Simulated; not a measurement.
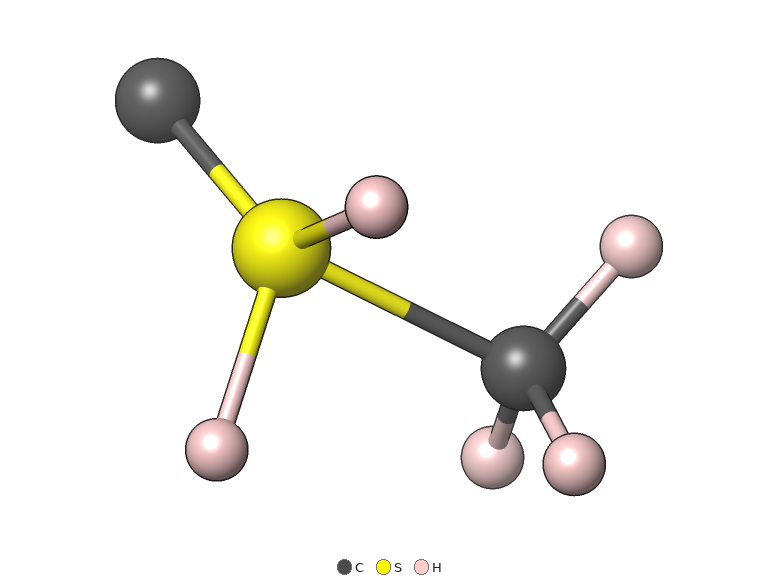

State: charge −1, singlet. Computed geometry: PBE0-D4/def2-TZVPD optimisation. No frequency run is at hand to confirm it as a minimum. Level of theory: RKS PBE0-D4/def2-TZVPPD.

> Give the dispersion correction at this level.

−14.1 kJ/mol.

Run time: the PBE0-D4/def2-TZVPPD run behind this (8 atoms in its input) needed 3.7 s (wall time) on 2 threads of Arm Neoverse V1. The host was shared, so the time is rough. The program was a development build.
